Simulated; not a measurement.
# Mn: one candidate structure

Aim: relax Mn from this start, beta-tungsten (A15) type (Pm-3n, No. 223), and see where it ends.

Method: DFT r2SCAN, scalar-relativistic, plane waves, PAW.

### Step 1. The structure to begin with

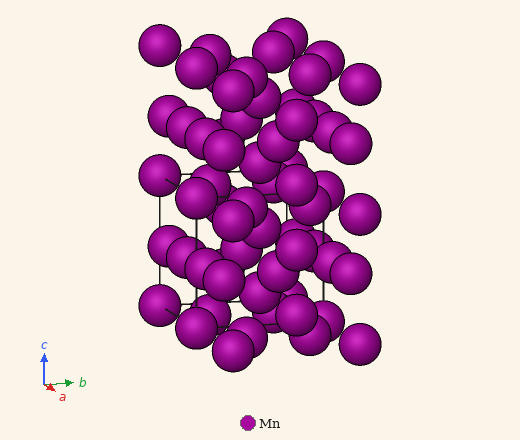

Start, viewed slightly off an axis; manganese purple. 2×1×2 cells are drawn. Atoms on the faces are drawn again on the opposite ones.

Coordinates:

```cif
data_structure
_symmetry_space_group_name_H-M 'P 1'
_symmetry_Int_Tables_number 1
_cell_length_a 4.7265
_cell_length_b 4.7265
_cell_length_c 4.7265
_cell_angle_alpha 90.000
_cell_angle_beta 90.000
_cell_angle_gamma 90.000
_cell_volume 105.59
loop_
_atom_site_label
_atom_site_type_symbol
_atom_site_fract_x
_atom_site_fract_y
_atom_site_fract_z
_atom_site_occupancy
Mn1 Mn 0.50000 0.50000 0.50000 1
Mn2 Mn 0.00000 0.00000 0.00000 1
Mn3 Mn 0.25000 0.00000 0.50000 1
Mn4 Mn 0.50000 0.25000 0.00000 1
Mn5 Mn 0.50000 0.75000 0.00000 1
Mn6 Mn 0.75000 0.00000 0.50000 1
Mn7 Mn 0.00000 0.50000 0.75000 1
Mn8 Mn 0.00000 0.50000 0.25000 1
```

### Step 2. Quick check of gap, pressure and forces

The input, input.yaml:

```yaml
crystal:
  lattice:
    - [4.7264790206, 0.0, 0.0]
    - [0.0, 4.7264790206, 0.0]
    - [0.0, 0.0, 4.7264790206]
  atoms:
    - { symbol: Mn, position: [0.5, 0.5, 0.5], spin: 4.0 }
    - { symbol: Mn, position: [0.0, 0.0, 0.0], spin: 4.0 }
    - { symbol: Mn, position: [0.25, 0.0, 0.5], spin: 4.0 }
    - { symbol: Mn, position: [0.5, 0.25, 0.0], spin: 4.0 }
    - { symbol: Mn, position: [0.5, 0.75, 0.0], spin: 4.0 }
    - { symbol: Mn, position: [0.75, 0.0, 0.5], spin: 4.0 }
    - { symbol: Mn, position: [0.0, 0.5, 0.75], spin: 4.0 }
    - { symbol: Mn, position: [0.0, 0.5, 0.25], spin: 4.0 }
basis:
  ecutwfc: 500
kpoints:
  mp_grid: { grid: [4, 4, 4] }
hamiltonian:
  xc: r2scan
scf:
  occupations: { method: gaussian, width: 0.1 }
  lower_state_search: "off"
output:
  forces: true
  stress: true
  eigenvalues: true
  populations: true
magnetization:
  spin_polarized: true
```

Standard output:

```text
Warning: RAYON_NUM_THREADS=1 ignored (pool sized by the plan → 1); use --threads N
Engine: dft, x86_64-unknown-linux-gnu
Pseudopotentials: kind: paw
Pseudopotential: Mn, paw, valence charge 15, recommended cutoff 500 eV (meta_gga), Mn.paw
Functional definition: r2SCAN
  parameter k0 = 0.174
  parameter k1 = 0.065
  parameter a1 = 4.9479
  exchange = r2scan_x(k0 = k0, k1 = k1, a1 = a1)
  correlation = r2scan_c
Crystal: 8 atoms, lattice volume = 105.588 Å³
Basis set: ecut = 500 eV, 2721 PW (Γ), exchange–correlation on 144×144×144 points (64 copies of the dense FFT grid, shifted against one another)
Bands: 92, of which v1, the nominal top of the filled ones, is band 60 counted from 1 (59 counted from 0)
Symmetry: 48 space group operations
Space group: Pm-3n (ITA 223), of the structure as read, at distance tolerance 4.7e-5 Å
Magnetic group: BNS 223.104 (UNI 1606), of the structure as read, at distance tolerance 4.7e-5 Å
k-points: 10 of 64
Non-local potential: Mn, projectors of the file, l = 0: 3, l = 1: 2, l = 2: 3, l = 3: 1
PAW form: soft (Blöchl's): semilocal exchange-correlation on the pseudo side does not see the compensation charge
PAW frozen core: Mn, regenerated for the run's functional (the file was generated under x = pbe(κ = 0.804, μ = 0.2195149727645171), c = pbe(β = 0.06672455060314922))
PAW one-centre angular grid: Mn, 590 points (default); XC on 160 Gauss nodes
Initial density: superposition of atomic densities (chi_scale 0.1, normalization cell)
Starting moments: Σ|m| = 32 μB on 8 of 8 sites
Initial wavefunctions: pseudopotential atomic-orbital guess
Functional: x = r2scan, c = r2scan; τ floored in thin density (d = 2e-4 eV/Å³)
iter 1 solved again at ethr=1.18e-4 eV; its pass at ethr=3.10e-3 eV (dr2=1.42e-1 eV) is discarded
SCF iter   1: F=-31227.039027 eV  HF=-31225.704593 eV  |F-HF|=1.33e0  |Δ(HF+E_count)|=         —  Δρ=1.99e-2 (↑1.42e-2 ↓1.99e-2)  dr2=1.42e-1  dr2_τ=5.46e-2  dr2_m=2.13e-1  M=29.330 μB ∫|m|=29.338 μB  β_m=1.20  ethr=1.18e-4  ⟨swp⟩=2.2  Hψ=9747  notcnv=0
Mixer restart at iter 1: flushing history
preconditioner: auto → Kerker (q_TF=auto, 2.787 Å⁻¹)  [metal: Δε(μ)=0.016 eV  Ē_g=8.787 eV  σ=0.100 eV  W_gap=0.09  n_scr=32 (ndim 8)  ℏωp=27.0 eV  f_vac=0.000  D(μ)=13.24/eV (n_scr^D=178)]
spin=Collinear: Kerker preconditioning applied to the charge; magnetization (m = ρ↑ − ρ↓) channel mixes plain (no charge-response kernel on spin).
spin-set hold released at iteration 1 (the charge has settled, or the pull on large starting moments outlasts its swing): the magnetisation degrees of freedom join the quasi-Newton model from the next iteration; the mixer history was flushed
SCF iter   2: F=-31227.415802 eV  HF=-31227.242895 eV  |F-HF|=1.73e-1  |Δ(HF+E_count)|=    1.54e0  Δρ=9.04e-3 (↑7.49e-3 ↓9.04e-3)  dr2=9.56e-2  dr2_τ=2.35e-3  dr2_m=1.10e-2  M=28.370 μB ∫|m|=28.655 μB  β_m=1.20  ethr=1.18e-4  ⟨swp⟩=2.6  Hψ=3947  notcnv=0  κ⁻¹=1.0e0(r=1)
SCF iter   3: F=-31227.455589 eV  HF=-31227.362367 eV  |F-HF|=9.32e-2  |Δ(HF+E_count)|=   1.19e-1  Δρ=6.48e-3 (↑5.76e-3 ↓6.48e-3)  dr2=6.04e-2  dr2_τ=1.15e-3  dr2_m=7.12e-4  M=28.237 μB ∫|m|=28.624 μB  β_m=1.20  ethr=7.96e-5  ⟨swp⟩=2.0  Hψ=3154  notcnv=0  defer=132  κ⁻¹=6.6e-2(r=2)
SCF iter   4: F=-31227.473629 eV  HF=-31227.442929 eV  |F-HF|=3.07e-2  |Δ(HF+E_count)|=   8.06e-2  Δρ=3.82e-3 (↑3.68e-3 ↓3.82e-3)  dr2=2.54e-2  dr2_τ=4.48e-4  dr2_m=1.98e-4  M=28.239 μB ∫|m|=28.622 μB  β_m=1.20  ethr=5.03e-5  ⟨swp⟩=2.1  Hψ=2780  notcnv=0  defer=146  κ⁻¹=2.4e-2(r=3)
SCF iter   5: F=-31227.480083 eV  HF=-31227.479890 eV  |F-HF|=1.93e-4  |Δ(HF+E_count)|=   3.70e-2  Δρ=1.00e-3 (↑1.00e-3 ↓8.39e-4)  dr2=2.36e-3  dr2_τ=2.73e-5  dr2_m=7.44e-5  M=28.256 μB ∫|m|=28.605 μB  β_m=1.20  ethr=2.11e-5  ⟨swp⟩=2.0  Hψ=3406  notcnv=0  defer=187  κ⁻¹=3.3e-3(r=4)
SCF iter   6: F=-31227.480987 eV  HF=-31227.480118 eV  |F-HF|=8.70e-4  |Δ(HF+E_count)|=   2.28e-4  Δρ=6.37e-4 (↑6.37e-4 ↓6.36e-4)  dr2=9.53e-4  dr2_τ=1.53e-5  dr2_m=5.87e-6  M=28.251 μB ∫|m|=28.600 μB  β_m=1.20  ethr=1.97e-6  ⟨swp⟩=2.0  Hψ=2327  notcnv=0  defer=187  κ⁻¹=1.6e-3(r=5)
SCF iter   7: F=-31227.481451 eV  HF=-31227.481240 eV  |F-HF|=2.11e-4  |Δ(HF+E_count)|=   1.12e-3  Δρ=4.09e-4 (↑3.03e-4 ↓4.09e-4)  dr2=3.36e-4  dr2_τ=4.47e-6  dr2_m=1.09e-5  M=28.248 μB ∫|m|=28.600 μB  β_m=1.20  ethr=7.94e-7  ⟨swp⟩=2.0  Hψ=3213  notcnv=0  defer=187  κ⁻¹=1.3e-4(r=6)
SCF iter   8: F=-31227.481538 eV  HF=-31227.481508 eV  |F-HF|=2.98e-5  |Δ(HF+E_count)|=   2.69e-4  Δρ=2.54e-4 (↑2.54e-4 ↓2.52e-4)  dr2=1.71e-4  dr2_τ=2.23e-6  dr2_m=6.08e-7  M=28.247 μB ∫|m|=28.598 μB  β_m=1.20  ethr=2.80e-7  ⟨swp⟩=2.0  Hψ=2244  notcnv=0  defer=187  κ⁻¹=1.0e-4(r=7)
SCF iter   9: F=-31227.481564 eV  HF=-31227.481577 eV  |F-HF|=1.38e-5  |Δ(HF+E_count)|=   6.90e-5  Δρ=9.80e-5 (↑8.36e-5 ↓9.80e-5)  dr2=2.68e-5  dr2_τ=3.96e-7  dr2_m=8.37e-7  M=28.246 μB ∫|m|=28.597 μB  β_m=1.20  ethr=1.43e-7  ⟨swp⟩=2.3  Hψ=2767  notcnv=0  defer=187  κ⁻¹=5.2e-5(r=8)
SCF iter  10: F=-31227.481569 eV  HF=-31227.481555 eV  |F-HF|=1.42e-5  |Δ(HF+E_count)|=   2.24e-5  Δρ=5.10e-5 (↑5.10e-5 ↓4.16e-5)  dr2=2.57e-6  dr2_τ=1.21e-7  dr2_m=2.33e-7  M=28.247 μB ∫|m|=28.598 μB  β_m=1.20  ethr=2.24e-8  ⟨swp⟩=2.0  Hψ=2568  notcnv=0  defer=187  κ⁻¹=8.3e-5(r=8)
SCF iter  11: F=-31227.481572 eV  HF=-31227.481565 eV  |F-HF|=6.26e-6  |Δ(HF+E_count)|=   1.04e-5  Δρ=3.31e-5 (↑3.31e-5 ↓2.93e-5)  dr2=1.41e-6  dr2_τ=4.33e-8  dr2_m=5.74e-8  M=28.247 μB ∫|m|=28.599 μB  β_m=1.20  ethr=2.14e-9  ⟨swp⟩=2.0  Hψ=2752  notcnv=0  defer=187  κ⁻¹=1.4e-5(r=8)
SCF iter  12: F=-31227.481573 eV  HF=-31227.481571 eV  |F-HF|=1.63e-6  |Δ(HF+E_count)|=   5.57e-6  Δρ=1.72e-5 (↑1.69e-5 ↓1.72e-5)  dr2=5.00e-7  dr2_τ=1.40e-8  dr2_m=9.35e-9  M=28.248 μB ∫|m|=28.599 μB  β_m=1.20  ethr=1.18e-9  ⟨swp⟩=2.0  Hψ=2778  notcnv=0  defer=187  κ⁻¹=6.7e-6(r=8)
SCF iter  13: F=-31227.481573 eV  HF=-31227.481573 eV  |F-HF|=1.94e-8  |Δ(HF+E_count)|=   2.13e-6  Δρ=5.10e-6 (↑5.10e-6 ↓4.93e-6)  dr2=2.58e-8  dr2_τ=1.43e-9  dr2_m=1.11e-9  M=28.248 μB ∫|m|=28.599 μB  β_m=1.20  ethr=8.33e-11  ⟨swp⟩=7.3  Hψ=8974  notcnv=0  κ⁻¹=1.8e-5(r=8)
SCF iter  14: F=-31227.481573 eV  HF=-31227.481573 eV  |F-HF|=3.10e-8  |Δ(HF+E_count)|=   4.15e-8  Δρ=3.81e-6 (↑3.45e-6 ↓3.81e-6)  dr2=1.35e-8  dr2_τ=7.49e-10  dr2_m=5.59e-10  M=28.248 μB ∫|m|=28.599 μB  β_m=1.20  ethr=2.15e-11  ⟨swp⟩=3.9  Hψ=5226  notcnv=0  κ⁻¹=4.0e-6(r=8)
SCF iter  15: F=-31227.481573 eV  HF=-31227.481573 eV  |F-HF|=1.07e-8  |Δ(HF+E_count)|=   3.31e-8  Δρ=1.41e-6 (↑1.29e-6 ↓1.41e-6)  dr2=2.05e-9  dr2_τ=9.50e-11  dr2_m=9.94e-11  M=28.248 μB ∫|m|=28.599 μB  ethr=1.13e-11  ⟨swp⟩=3.5  Hψ=4430  notcnv=0
SCF 1 converged in 15 iterations: F = -31227.481573 eV  dr2 = 2.05e-9
this state was not tested for a lower state beside it, because the mixer in use, unlike msr1, does not test its closes by its own steps (another_mixer; see scf.mixing.algorithm and scf.lower_state_search)
SCF converged after 15 iterations
Magnetization: 28.2477 μB (74.1239 up, 45.8761 down)
Absolute magnetization: 28.5992 μB (∫|ρ↑−ρ↓|, with the PAW one-centre terms)
Spin contamination: 0.6150 ħ² per cell (⟨S²⟩ above its minimum at these occupations)
Per-site moments (μB) at R_I (Å): [(3.355432358514298, 1.0899001146297236), (3.3554323585142987, 1.0899001146297236), (3.4216886495367977, 0.9748362979987498), (3.421688649536798, 0.9748362979987498), (3.4216886495367986, 0.9748362979987498), (3.421688649536798, 0.9748362979987498), (3.4216886495368013, 0.9748362979987498), (3.4216886495368004, 0.9748362979987498)]
Free energy (F): -31227.481573 eV
Harris-Foulkes:  -31227.481573 eV  (|F-HF|=1.07e-8)
Internal energy: -31227.437671 eV  (E = F + TS)
E sigma→0 (E₀):  -31227.459622 eV
Entropy (-TS):   -0.043902 eV (-5.488 meV/atom)
Fermi energy:    16.314166 eV
--- Per-component energies (eV) ---
  E_band       = -1825.866543
  E_kinetic    = 2434.014537
  E_local      = -14436.854042  (includes V_loc(G=0)·N_el)
  E_nonlocal   = 1996.763332
  E_hartree    = 5971.277070
  E_xc         = -873.884813
  E_vxc        = -1286.519017  (∫ρ·V_xc dr)
  E_paw        = -10513.499204  (= ΣΔE_a)
  E_vpaw       = -2564.043002  (= ΣTr[D̂ρ^β])
  E_aug_tail   = -0.000037  (compensation charges beyond the density's cutoff)
  E_vtau       = 88.216465  (kinetic-family band-sum trace: ∫τ·v_τ [+ j·A + Jᵃ·Aᵃ] dr)
  E_ewald      = -15802.990170
  E_core_change = -2.264345  (= ΣΔE_core)
  E_smearing   = -0.043902  (= −TS)
  E_closure    = -0.000000  (closes the sum)
  Σ components = -31227.481573   (vs F -31227.481573, Δ=0.00e0)
--- Forces (eV/Å), atoms counted from 1 ---
  atom   1  Mn     0.00000000    -0.00000000    -0.00000000
  atom   2  Mn     0.00000000     0.00000000     0.00000000
  atom   3  Mn    -0.00000000     0.00000000     0.00000000
  atom   4  Mn     0.00000000    -0.00000000     0.00000000
  atom   5  Mn    -0.00000000     0.00000000     0.00000000
  atom   6  Mn    -0.00000000    -0.00000000     0.00000000
  atom   7  Mn     0.00000000    -0.00000000    -0.00000000
  atom   8  Mn    -0.00000000    -0.00000000    -0.00000000
  max |Σ_I F_I| component: 7.37e-17 eV/Å
--- Stress (GPa, compression-positive) ---
       20.725489       0.000000       0.000000
        0.000000      20.725489       0.000000
        0.000000       0.000000      20.725489
  P = ⅓ Tr σ = 20.7255 GPa (207.255 kbar)
--- Band table (eV; the first three rows and the last of 20) ---
  k-point 0 ↑: bands = ["-67.6379", "-67.6120", "-67.6120", "-67.5303", "-67.5303", "-67.5303", "-67.3407", "-67.3353", "-35.4123", "-35.4123", "-35.3692", "-35.1995", "-35.1995", "-35.1995", "-35.0915", "-35.0915", "-35.0915", "-35.0479", "-35.0479", "-35.0479", "-35.0190", "-35.0190", "-35.0190", "-34.8195", "-34.8195", "-34.8195", "-34.7942", "-34.7942", "-34.7942", "-34.7604", "-34.7604", "-34.7604", "7.8006", "11.1038", "11.1038", "11.7917", "12.0923", "12.1063", "12.1063", "12.1063", "12.5429", "12.5429", "12.5429", "12.7677", "12.7677", "12.7677", "13.0665", "13.2508", "13.2508", "13.5163", "13.5163", "13.6730", "13.6730", "13.6730", "14.0533", "14.0533", "14.0533", "14.7967", "14.7967", "14.7967", "14.8289", "14.8289", "14.8289", "15.2099", "15.2099", "15.2417", "15.2417", "15.7575", "15.7575", "15.7575", "15.9280", "15.9280", "15.9280", "17.4945", "17.4945", "17.4945", "19.2232", "19.2232", "19.3930", "24.1237", "24.1237", "24.1237", "24.6982", "24.6982", "25.0821", "25.0821", "25.0821", "26.0935", "26.0935", "26.0935", "26.8232", "29.8077"]
  k-point 1 ↑: bands = ["-67.6314", "-67.6143", "-67.6024", "-67.5435", "-67.5303", "-67.5303", "-67.3403", "-67.3365", "-35.4138", "-35.3961", "-35.3058", "-35.1942", "-35.1942", "-35.1657", "-35.1076", "-35.1076", "-35.0811", "-35.0437", "-35.0379", "-35.0379", "-35.0260", "-35.0260", "-35.0232", "-34.8826", "-34.8131", "-34.8131", "-34.8098", "-34.8085", "-34.7907", "-34.7907", "-34.7625", "-34.7625", "8.2793", "10.8546", "11.3431", "11.3699", "12.0390", "12.0390", "12.1387", "12.4187", "12.4227", "12.4755", "12.4755", "12.5909", "12.8795", "12.8795", "12.9274", "13.0369", "13.4722", "13.5300", "13.5849", "13.5849", "13.7234", "13.7705", "14.1198", "14.1198", "14.2863", "14.3305", "14.6945", "14.6945", "14.7767", "15.1011", "15.1045", "15.1045", "15.1193", "15.2435", "15.7229", "15.7229", "15.7281", "15.8240", "15.8838", "15.8994", "15.8994", "15.9285", "17.7857", "17.7857", "18.9816", "19.1518", "21.5013", "22.0245", "22.0245", "22.3401", "23.4794", "25.4811", "25.7958", "25.7958", "25.9794", "28.3066", "28.3066", "28.3313", "28.6556", "28.6556"]
  k-point 2 ↑: bands = ["-67.6211", "-67.6211", "-67.5744", "-67.5744", "-67.5303", "-67.5303", "-67.3387", "-67.3387", "-35.4083", "-35.4083", "-35.1892", "-35.1892", "-35.1166", "-35.1166", "-35.1049", "-35.1049", "-35.0889", "-35.0889", "-35.0456", "-35.0456", "-35.0335", "-35.0335", "-35.0216", "-35.0216", "-34.8318", "-34.8318", "-34.8068", "-34.8068", "-34.7864", "-34.7864", "-34.7655", "-34.7655", "9.5595", "9.5595", "11.2940", "11.2940", "12.0150", "12.0150", "12.2671", "12.2671", "12.3047", "12.3047", "12.7255", "12.7255", "12.8573", "12.8573", "13.0771", "13.0771", "13.6637", "13.6637", "13.7814", "13.7814", "13.8100", "13.8100", "13.9305", "13.9305", "14.4377", "14.4377", "14.4943", "14.4943", "14.6589", "14.6589", "14.9842", "14.9842", "15.3526", "15.3526", "15.5151", "15.5151", "15.6544", "15.6544", "15.9030", "15.9030", "16.1790", "16.1790", "18.1896", "18.1896", "18.8066", "18.8066", "20.7083", "20.7083", "21.6757", "21.6757", "26.5014", "26.5014", "26.5276", "26.5276", "26.6188", "26.6188", "27.2055", "27.2055", "27.5330", "27.5330"]
  k-point 9 ↓: bands = ["-62.5673", "-62.5673", "-62.5595", "-62.5595", "-62.5595", "-62.5595", "-62.5595", "-62.5595", "-30.2826", "-30.2826", "-30.2826", "-30.2826", "-30.2826", "-30.2826", "-30.0961", "-30.0961", "-30.0815", "-30.0815", "-30.0815", "-30.0815", "-30.0815", "-30.0815", "-29.9761", "-29.9761", "-29.9761", "-29.9761", "-29.9653", "-29.9653", "-29.9653", "-29.9653", "-29.9653", "-29.9653", "12.8096", "12.8096", "12.8096", "12.8096", "12.8096", "12.8096", "12.9018", "12.9018", "15.8592", "15.8592", "15.8592", "15.8592", "16.8136", "16.8136", "16.8136", "16.8136", "16.8136", "16.8136", "17.2441", "17.2441", "17.2441", "17.2441", "17.2441", "17.2441", "19.3740", "19.3740", "19.3740", "19.3740", "19.3740", "19.3740", "20.1717", "20.1717", "20.1717", "20.1717", "20.2770", "20.2770", "20.2770", "20.2770", "20.2770", "20.2770", "20.5416", "20.5416", "20.9309", "20.9309", "20.9309", "20.9309", "20.9309", "20.9309", "31.3784", "31.3784", "31.3784", "31.3784", "31.3784", "31.3784", "31.6396", "31.6396", "31.6396", "31.6396", "31.7513", "31.7513"]
--- Löwdin populations: 8 sites ---
  site symbol       q [e]    m [muB]
     0     Mn     14.8223     3.4687
     1     Mn     14.8223     3.4687
     2     Mn     14.7466     3.6721
     3     Mn     14.7466     3.6721
     4     Mn     14.7466     3.6721
     5     Mn     14.7466     3.6721
     6     Mn     14.7466     3.6721
     7     Mn     14.7466     3.6721
  spilling = 0.015633 (of n_electrons = 120.000000)
```

Wall time 39 s (1 thread of an x86-64 CPU, shared host); peak memory 0.72 GiB.

Per atom:

```csv
atom,moment in the atom's sphere (μB),Löwdin electrons
Mn1,3.36,14.82
Mn2,3.36,14.82
Mn3,3.42,14.75
Mn4,3.42,14.75
Mn5,3.42,14.75
Mn6,3.42,14.75
Mn7,3.42,14.75
Mn8,3.42,14.75
```

The Löwdin counts miss 1.88 of the 120 electrons, which the atomic orbitals do not span, so they are no charges.

From the probe: pressure 20.7 GPa, largest force 0.00 eV/Å, gap on this mesh none (metal). Stress or forces are large, so a loose relaxation on a coarse mesh comes first.

(Part 1 of 3 ends here.)
